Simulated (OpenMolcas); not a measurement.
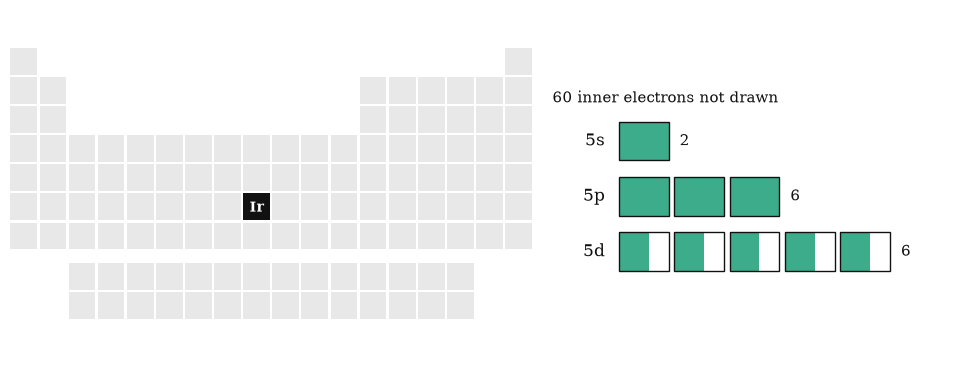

Left, the place of iridium in the periodic table; right, the outer shells of the leading configuration of the lowest level: a box for each of the 2l + 1 orbitals, shaded by the share of the shell that is filled, with the electron count at the right.

## Multiconfigurational calculation for Ir³⁺ complex (part 1 of 2)

System: Ir³⁺ with 6 ligands (Br; octahedron, 2.768 Å), embedded in Cs2NaYBr6 by model potentials and point charges, whose field is part of the energies.
Method: state-averaged CASSCF, active space 6 electrons in the shell 5d, basis ANO-RCC-VDZP on the metal and ANO-RCC-VDZP on the ligands, DKH2 scalar Hamiltonian, spin-orbit coupling by RASSI with atomic mean-field integrals (OpenMolcas).

Input file:
```
&GATEWAY
Basis set
Ir.ANO-RCC-VDZP.
Ir1 0.0 0.0 0.0 Angstrom
End of basis
Basis set
Br.ANO-RCC-VDZP.
L1 2.768000 0.000000 0.000000 Angstrom
L2 0.000000 2.768000 0.000000 Angstrom
L3 0.000000 0.000000 2.768000 Angstrom
End of basis
Basis set
Na.EMB-AIMP.Al-Abdalla.7s4p.1s1p.ECP.Cs2NaYBr6.
PseudoCharge
* 3 symmetry-unique lattice sites within 7.6 angstrom
End of basis
Basis set
Cs.EMB-AIMP.Al-Abdalla.0s.0s.ECP.Cs2NaYBr6.
PseudoCharge
* 4 symmetry-unique lattice sites within 7.6 angstrom
End of basis
Basis set
Br.EMB-AIMP.Al-Abdalla.0s.0s.ECP.Cs2NaYBr6.
PseudoCharge
* 12 symmetry-unique lattice sites within 7.6 angstrom
End of basis
Symmetry
XYZ
AngMom=0.0 0.0 0.0
AMFI
RICD
XField
1570 Angstrom 0
* Evjen-weighted lattice charges
&SEWARD
&RASSCF
FileOrb=start.orb
Symmetry=1
Spin=5
nActEl=6 0 0
Inactive=69 73
Ras2=5 0
CIRoot=5 5 1
SDav=5
CIMx=300
Iter=150 100
PrWF=0.3
OrbListing=Nothing
MaxOrb=0
LevShft=1.0
>>> COPY $Project.JobIph JOB001
&RASSCF
FileOrb=start.orb
Symmetry=1
Spin=3
nActEl=6 0 0
Inactive=69 73
Ras2=5 0
CIRoot=45 45 1
SDav=45
CIMx=300
Iter=150 100
PrWF=0.3
OrbListing=Nothing
MaxOrb=0
LevShft=1.0
>>> COPY $Project.JobIph JOB002
&RASSCF
FileOrb=start.orb
Symmetry=1
Spin=1
nActEl=6 0 0
Inactive=69 73
Ras2=5 0
CIRoot=50 50 1
SDav=50
CIMx=300
Iter=150 100
PrWF=0.3
OrbListing=Nothing
MaxOrb=0
LevShft=1.0
>>> COPY $Project.JobIph JOB003
&RASSI
NrOfJobIphs=3 5 45 50
1 2 3 4 5
1 2 3 4 5 6 7 8 9 10 11 12 13 14 15 16 17 18 19 20 21 22 23 24 25 26 27
28 29 30 31 32 33 34 35 36 37 38 39 40 41 42 43 44 45
1 2 3 4 5 6 7 8 9 10 11 12 13 14 15 16 17 18 19 20 21 22 23 24 25 26 27
28 29 30 31 32 33 34 35 36 37 38 39 40 41 42 43 44 45 46 47 48 49 50
IphNames
JOB001
JOB002
JOB003
EJob
SpinOrbit
DIPRint=1.0
SOCoupling=1000.0
Subsets=2
Property=9
'ANGMOM' 1 'ANGMOM' 2 'ANGMOM' 3 'MLTPL  1' 1 'MLTPL  1' 2 'MLTPL  1' 3
'AMFI' 1 'AMFI' 2 'AMFI' 3
SOProperty=3
'ANGMOM' 1 'ANGMOM' 2 'ANGMOM' 3
```

The file start.orb holds starting orbitals from an earlier step. A driver script formed the levels outside the program, from RASSI's spin-orbit matrix and the active-space energies, averaged over the components of each term or state.

Hardware: 1 thread of Arm Neoverse V1, 24 GiB of memory available, shared host.

Run as:
```bash
OMP_NUM_THREADS=1 MOLCAS_MEM=2457 MOLCAS_PROJECT=a pymolcas a.inp > a.log  # once for each step of the input, in one work folder
```

Log (extracts):
```
--- SEWARD ---
Basis set label: IR.ANO-RCC...7S6P4D2F.

      Electronic valence basis set:
      ------------------
      Associated Effective Charge  77.000000 au
      Associated Actual Charge     77.000000 au
      Nuclear Model: Point charge

      Shell  nPrim  nBasis  Cartesian Spherical Contaminant
         s      24       7        X
         p      21       6        X
         d      15       4                 X
         f      11       2                 X
                  Relativistic Douglas-Kroll-Hess integrals:
                    - DKH order of Hamiltonian: 2
                    - DKH order of Properties : 0
                  Atomic mean-field integrals
--- RASSCF ---
Wave function specifications:
      -----------------------------

      Number of closed shell electrons         284
      Number of electrons in active shells       6
      Max number of holes in RAS1 space          0
      Max nr of electrons in RAS3 space          0
      Number of inactive orbitals              142
      Number of active orbitals                  5
      Number of secondary orbitals              98
      Spin quantum number                      2.0
      State symmetry                             1
Orbital specifications:
      -----------------------

      Symmetry species                           1   2
                                                ag  au
      Frozen orbitals                            0   0
      Inactive orbitals                         69  73
      Active orbitals                            5   0
      RAS1 orbitals                              0   0
      RAS2 orbitals                              5   0
      RAS3 orbitals                              0   0
      Secondary orbitals                        46  52
      Deleted orbitals                           0   0
      Number of basis functions                120 125
      Number of CSFs                             5
      Number of root(s) required                 5
      Iter CI   SX   CI       RASSCF       Energy    max ROT     max BLB   max BLB  Level Ln srch  Step   QN
          iter iter root      energy       change     param      element    value   shift minimum  type update
 Nr of preliminary CI iterations:   1
      Total energies have been shifted. Add               -33000.00 au
        1   1   16    0  -436.85553927    0.00E+00  -7.35E-02   26  81 2  2.57E-01*  1.42   0.00    SX    NO
        2   1   16    0  -437.29112540   -4.36E-01* -7.57E-02   26  81 2  1.60E-01*  1.21   0.00    SX    NO
        3   1   15    0  -437.43731300   -1.46E-01* -5.98E-02   22  75 1  9.90E-02*  1.10   0.00    SX    NO
        4   1   15    0  -437.48991712   -5.26E-02* -4.16E-02   22  75 1  6.09E-02*  1.03   0.00    SX    NO
        5   1   14    0  -437.51113867   -2.12E-02* -4.88E-02   22  75 1  3.81E-02*  0.99   2.50    LS   YES
        6   1   14    0  -437.52386100   -1.27E-02*  2.99E-02   74  80 1 -2.09E-02*  0.95   1.40    QN   YES
        7   1   14    0  -437.52857018   -4.71E-03*  1.80E-02   71  77 1 -1.07E-02*  0.94   1.65    LS   YES
        8   1   14    0  -437.52942938   -8.59E-04* -5.27E-03   26  81 2 -1.10E-02*  0.93   1.09    QN   YES
        9   1   13    0  -437.53038621   -9.57E-04* -3.91E-03   26  81 2 -5.06E-03*  0.94   1.76    LS   YES
       10   1   13    0  -437.53060570   -2.19E-04* -5.19E-03   13  77 2 -4.42E-03*  0.94   1.03    QN   YES
       11   1   12    0  -437.53078676   -1.81E-04* -6.23E-03   64  72 1  2.58E-03*  0.94   2.23    LS   YES
       12   1   12    0  -437.53086564   -7.89E-05* -3.32E-03   12  78 1 -3.56E-03*  0.94   1.02    QN   YES
       13   1   12    0  -437.53091795   -5.23E-05* -3.05E-03   22  75 1 -1.45E-03*  0.94   1.93    LS   YES
       14   1   11    0  -437.53093368   -1.57E-05* -9.09E-04    7  84 2 -2.64E-03*  0.94   1.01    QN   YES
       15   1   11    0  -437.53094693   -1.32E-05* -8.63E-04   12  78 1  6.26E-04*  0.94   1.45    QN   YES
       16   1    9    0  -437.53095198   -5.05E-06* -4.11E-04    7  84 2  3.87E-04*  0.94   1.35    QN   YES
       17   1    9    0  -437.53095295   -9.76E-07* -1.19E-04    7  84 2  2.24E-04*  0.94   1.32    QN   YES
       18   1    8    0  -437.53095314   -1.89E-07*  6.29E-05   22  75 1  5.03E-05   0.94   1.40    QN   YES
       19   1    7    0  -437.53095319   -4.86E-08*  4.00E-05    7  84 2 -3.81E-05   0.94   1.56    QN   YES
       20   1    6    0  -437.53095321   -1.39E-08* -2.58E-05    7  84 2 -2.44E-05   0.94   1.58    QN   YES
       21   1    6    0  -437.53095321   -4.34E-09  -1.61E-05   22  75 1  9.54E-06   0.94   1.54    QN   YES
      Convergence after 21 iterations
       22   1    6    0  -437.53095321   -1.86E-09  -1.61E-05   19  83 2  5.70E-06   0.94   1.54    QN   YES
      Natural orbitals and occupation numbers for root  1
      sym 1:   1.000000   2.000000   1.000000   1.000000   1.000000
      Natural orbitals and occupation numbers for root  2
      sym 1:   1.000000   1.000000   1.000000   2.000000   1.000000
      Natural orbitals and occupation numbers for root  3
      sym 1:   2.000000   1.000000   1.000000   1.000000   1.000000
::    RASSCF root number  1 Total energy: -33437.55426447
::    RASSCF root number  2 Total energy: -33437.55426447
::    RASSCF root number  3 Total energy: -33437.55426447
::    RASSCF root number  4 Total energy: -33437.49598633
::    RASSCF root number  5 Total energy: -33437.49598633
--- RASSCF ---
Wave function specifications:
      -----------------------------

      Number of closed shell electrons         284
      Number of electrons in active shells       6
      Max number of holes in RAS1 space          0
      Max nr of electrons in RAS3 space          0
      Number of inactive orbitals              142
      Number of active orbitals                  5
      Number of secondary orbitals              98
      Spin quantum number                      1.0
      State symmetry                             1
Orbital specifications:
      -----------------------

      Symmetry species                           1   2
                                                ag  au
      Frozen orbitals                            0   0
      Inactive orbitals                         69  73
      Active orbitals                            5   0
      RAS1 orbitals                              0   0
      RAS2 orbitals                              5   0
      RAS3 orbitals                              0   0
      Secondary orbitals                        46  52
      Deleted orbitals                           0   0
      Number of basis functions                120 125
      Number of CSFs                            45
      Number of root(s) required                45
      Iter CI   SX   CI       RASSCF       Energy    max ROT     max BLB   max BLB  Level Ln srch  Step   QN
          iter iter root      energy       change     param      element    value   shift minimum  type update
 Nr of preliminary CI iterations:   1
      Total energies have been shifted. Add               -33000.00 au
        1   1    8    0  -437.43569376    0.00E+00  -1.02E-02   73  79 1 -1.32E-02*  0.95   0.00    SX    NO
        2   1    8    0  -437.43695490   -1.26E-03*  8.26E-03   73  79 1 -7.57E-03*  0.95   0.00    SX    NO
        3   1    8    0  -437.43766085   -7.06E-04* -6.54E-03   64  73 1 -5.56E-03*  0.95   0.00    SX    NO
        4   1    8    0  -437.43808535   -4.24E-04* -5.28E-03   64  73 1 -4.49E-03*  0.95   0.00    SX    NO
        5   1    8    0  -437.43834842   -2.63E-04* -7.64E-03   64  73 1 -3.62E-03*  0.94   2.50    LS   YES
        6   1    8    0  -437.43862081   -2.72E-04* -1.09E-02   61  75 1 -2.75E-03*  0.94   2.50    LS   YES
        7   1    7    0  -437.43878664   -1.66E-04* -2.10E-03   61  75 1 -2.93E-03*  0.94   1.13    QN   YES
        8   1    7    0  -437.43880517   -1.85E-05* -2.13E-03   61  75 1 -1.96E-03*  0.94   2.02    LS   YES
        9   1    7    0  -437.43881155   -6.38E-06*  8.13E-04   73  79 1  1.14E-03*  0.94   1.01    QN   YES
       10   1    7    0  -437.43881972   -8.17E-06*  4.94E-04   61  75 1 -5.06E-04*  0.94   1.61    LS   YES
       11   1    7    0  -437.43882107   -1.35E-06* -6.46E-04   43  77 2 -5.00E-04*  0.94   1.00    QN   YES
       12   1    7    0  -437.43882229   -1.22E-06* -3.97E-04   65  81 2  1.72E-04*  0.94   1.39    QN   YES
       13   1    6    0  -437.43882288   -5.92E-07* -2.87E-04   43  77 2  1.22E-04*  0.94   1.72    LS   YES
       14   1    6    0  -437.43882300   -1.19E-07*  1.60E-04   43  77 2  1.95E-04*  0.94   0.95    QN   YES
       15   1    6    0  -437.43882314   -1.39E-07*  1.44E-04   61  75 1  1.10E-04*  0.94   1.90    LS   YES
       16   1    6    0  -437.43882318   -3.96E-08* -9.94E-05   61  75 1  8.15E-05   0.94   1.00    QN   YES
       17   1    5    0  -437.43882321   -3.21E-08* -1.49E-04   61  75 1  6.21E-05   0.94   2.50    LS   YES
       18   1    5    0  -437.43882323   -1.51E-08*  1.78E-05   61  75 1  3.29E-05   0.94   0.89    QN   YES
       19   1    5    0  -437.43882323   -4.07E-09  -1.54E-05   61  75 1  1.73E-05   0.94   2.50    QN   YES
      Convergence after 19 iterations
       20   1    5    0  -437.43882323   -1.98E-09  -1.54E-05   67  82 2 -3.59E-06   0.94   2.50    QN   YES
      Natural orbitals and occupation numbers for root  1
      sym 1:   1.025527   1.966210   1.022240   1.966176   0.019847
      Natural orbitals and occupation numbers for root  2
      sym 1:   1.966138   1.966210   1.025564   1.022200   0.019887
      Natural orbitals and occupation numbers for root  3
      sym 1:   1.025532   1.966210   0.019852   1.966171   1.022235
::    RASSCF root number  1 Total energy: -33437.54519877
::    RASSCF root number  2 Total energy: -33437.54519877
::    RASSCF root number  3 Total energy: -33437.54519877
::    RASSCF root number  4 Total energy: -33437.52894260
::    RASSCF root number  5 Total energy: -33437.52894260
::    RASSCF root number  6 Total energy: -33437.52894260
::    RASSCF root number  7 Total energy: -33437.49587353
::    RASSCF root number  8 Total energy: -33437.49587353
::    RASSCF root number  9 Total energy: -33437.49587353
::    RASSCF root number 10 Total energy: -33437.49126494
::    RASSCF root number 11 Total energy: -33437.49126494
::    RASSCF root number 12 Total energy: -33437.49126494
::    RASSCF root number 13 Total energy: -33437.47757625
::    RASSCF root number 14 Total energy: -33437.47757625
::    RASSCF root number 15 Total energy: -33437.47757625
::    RASSCF root number 16 Total energy: -33437.47556340
::    RASSCF root number 17 Total energy: -33437.47556340
::    RASSCF root number 18 Total energy: -33437.47151301
::    RASSCF root number 19 Total energy: -33437.47151301
::    RASSCF root number 20 Total energy: -33437.47151301
::    RASSCF root number 21 Total energy: -33437.43920326
::    RASSCF root number 22 Total energy: -33437.43382401
::    RASSCF root number 23 Total energy: -33437.43382401
::    RASSCF root number 24 Total energy: -33437.43271257
::    RASSCF root number 25 Total energy: -33437.43271257
::    RASSCF root number 26 Total energy: -33437.43271256
::    RASSCF root number 27 Total energy: -33437.41634988
::    RASSCF root number 28 Total energy: -33437.41634988
::    RASSCF root number 29 Total energy: -33437.41634988
::    RASSCF root number 30 Total energy: -33437.41627633
--- RASSCF ---
Wave function specifications:
      -----------------------------

      Number of closed shell electrons         284
      Number of electrons in active shells       6
      Max number of holes in RAS1 space          0
      Max nr of electrons in RAS3 space          0
      Number of inactive orbitals              142
      Number of active orbitals                  5
      Number of secondary orbitals              98
      Spin quantum number                      0.0
      State symmetry                             1
Orbital specifications:
      -----------------------

      Symmetry species                           1   2
                                                ag  au
      Frozen orbitals                            0   0
      Inactive orbitals                         69  73
      Active orbitals                            5   0
      RAS1 orbitals                              0   0
      RAS2 orbitals                              5   0
      RAS3 orbitals                              0   0
      Secondary orbitals                        46  52
      Deleted orbitals                           0   0
      Number of basis functions                120 125
      Number of CSFs                            50
      Number of root(s) required                50
      Iter CI   SX   CI       RASSCF       Energy    max ROT     max BLB   max BLB  Level Ln srch  Step   QN
          iter iter root      energy       change     param      element    value   shift minimum  type update
 Nr of preliminary CI iterations:   1
      Total energies have been shifted. Add               -33000.00 au
        1   1    7    0  -437.39443603    0.00E+00  -4.82E-03   73  79 1 -5.11E-03*  0.93   0.00    SX    NO
        2   1    8    0  -437.39479237   -3.56E-04*  3.87E-03   64  73 1 -3.30E-03*  0.93   0.00    SX    NO
        3   1    8    0  -437.39499825   -2.06E-04* -3.14E-03   64  73 1 -2.67E-03*  0.93   0.00    SX    NO
        4   1    7    0  -437.39512597   -1.28E-04* -2.58E-03   64  73 1 -2.20E-03*  0.93   0.00    SX    NO
        5   1    7    0  -437.39520786   -8.19E-05* -3.80E-03   64  73 1 -1.82E-03*  0.93   2.50    LS   YES
        6   1    7    0  -437.39529627   -8.84E-05* -5.53E-03   61  75 1 -1.60E-03*  0.93   2.50    LS   YES
        7   1    7    0  -437.39535672   -6.05E-05* -1.81E-03   61  75 1 -1.61E-03*  0.92   1.24    QN   YES
        8   1    7    0  -437.39536622   -9.50E-06*  1.50E-03   61  75 1 -1.09E-03*  0.92   1.81    QN   YES
        9   1    7    0  -437.39537304   -6.81E-06* -7.87E-04   61  75 1 -3.55E-04*  0.92   1.44    QN   YES
       10   1    7    0  -437.39537508   -2.04E-06* -5.04E-04   65  81 2  1.71E-04*  0.92   1.37    QN   YES
       11   1    6    0  -437.39537558   -5.00E-07* -2.85E-04   61  75 1  1.42E-04*  0.92   1.44    QN   YES
       12   1    6    0  -437.39537575   -1.71E-07*  1.29E-04   61  75 1  1.21E-04*  0.92   1.50    QN   YES
       13   1    5    0  -437.39537581   -6.32E-08*  5.75E-05   61  75 1  6.58E-05   0.92   1.38    QN   YES
       14   1    5    0  -437.39537583   -1.46E-08*  2.67E-05   61  75 1  3.25E-05   0.92   1.42    QN   YES
       15   1    5    0  -437.39537583   -2.88E-09   1.11E-05   61  75 1  1.36E-05   0.92   2.50    QN   YES
      Convergence after 15 iterations
       16   1    5    0  -437.39537583   -1.46E-09   1.11E-05   61  75 1  4.40E-06   0.92   2.50    QN   YES
      Natural orbitals and occupation numbers for root  1
      sym 1:   1.982340   1.982340   0.026489   1.982340   0.026489
      Natural orbitals and occupation numbers for root  2
      sym 1:   1.988188   0.969479   1.034460   1.957110   0.050762
      Natural orbitals and occupation numbers for root  3
      sym 1:   1.988306   1.969131   0.981682   1.022245   0.038636
::    RASSCF root number  1 Total energy: -33437.56233213
::    RASSCF root number  2 Total energy: -33437.51990510
::    RASSCF root number  3 Total energy: -33437.51990510
::    RASSCF root number  4 Total energy: -33437.51990510
::    RASSCF root number  5 Total energy: -33437.49011971
::    RASSCF root number  6 Total energy: -33437.49011971
::    RASSCF root number  7 Total energy: -33437.49011971
::    RASSCF root number  8 Total energy: -33437.46165264
::    RASSCF root number  9 Total energy: -33437.46165264
::    RASSCF root number 10 Total energy: -33437.46165264
::    RASSCF root number 11 Total energy: -33437.46114513
::    RASSCF root number 12 Total energy: -33437.46114513
::    RASSCF root number 13 Total energy: -33437.45627778
::    RASSCF root number 14 Total energy: -33437.44150466
::    RASSCF root number 15 Total energy: -33437.44150466
::    RASSCF root number 16 Total energy: -33437.44150466
::    RASSCF root number 17 Total energy: -33437.43837462
::    RASSCF root number 18 Total energy: -33437.43747525
::    RASSCF root number 19 Total energy: -33437.43747525
::    RASSCF root number 20 Total energy: -33437.43747525
::    RASSCF root number 21 Total energy: -33437.41038807
::    RASSCF root number 22 Total energy: -33437.41038807
::    RASSCF root number 23 Total energy: -33437.40498690
::    RASSCF root number 24 Total energy: -33437.40498690
::    RASSCF root number 25 Total energy: -33437.40498690
::    RASSCF root number 26 Total energy: -33437.39164137
::    RASSCF root number 27 Total energy: -33437.39164137
::    RASSCF root number 28 Total energy: -33437.38729927
::    RASSCF root number 29 Total energy: -33437.38498598
::    RASSCF root number 30 Total energy: -33437.37805961
```

(Continued in part 2.) Outcome of the run: converged.

Cost: the OpenMolcas run behind this (15 atoms in its input) needed 4.1 min of wall time on one thread of Arm Neoverse V1. The machine was shared, so the time is rough.
